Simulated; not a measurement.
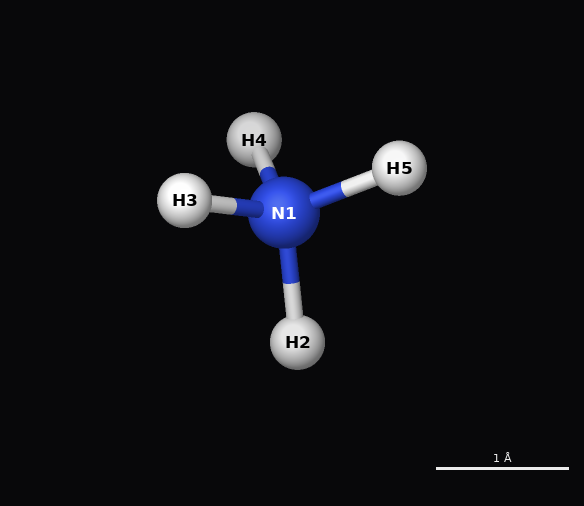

Orthographic view with a scale bar. Charge +1, singlet. The geometry was computed by an optimisation with PBE0-D4/def2-TZVP. No frequency run is at hand to confirm it as a minimum.

Reconstruct the coordinates (Å) as seen: x to the right, y up, z towards the viewer, origin at the mean of the atomic positions.

```xyz
5
NH4
N    0.00   0.00   0.00
H    0.10  -0.98  -0.26
H   -0.75   0.09   0.69
H   -0.23   0.55  -0.83
H    0.88   0.34   0.41
```

The PBE0-D4/def2-TZVP relaxation behind this (5 atoms in its input) took 1.3 s of wall time on 2 threads (processor not recorded). The program was a development build.
